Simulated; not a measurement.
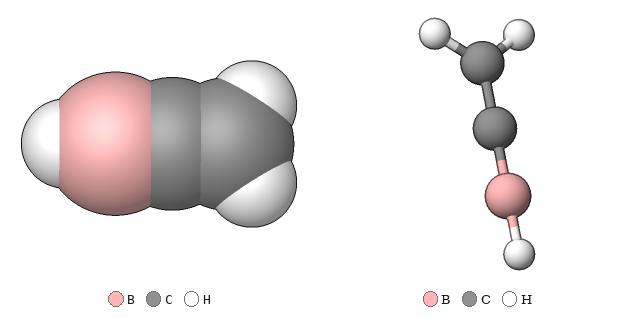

The same structure drawn twice, from different directions.

The geometry was computed by an optimisation with PBE0-D4/def2-TZVP. No frequency run is at hand to confirm it as a minimum.

Q: Give the formula.

A: C₂H₃B, 6 atoms: 2 carbon, 3 hydrogen and 1 boron.

Q: Count the bonded pairs by element.

A: 2 C–H, 1 C–B, 1 C–C, 1 B–H. Sticks follow a distance rule.

The PBE0-D4/def2-TZVP run behind this (6 atoms in its input) took 4.3 s of wall time on 2 threads of Intel Xeon Gold 6455B. The host was shared with other jobs. The program was a development build.
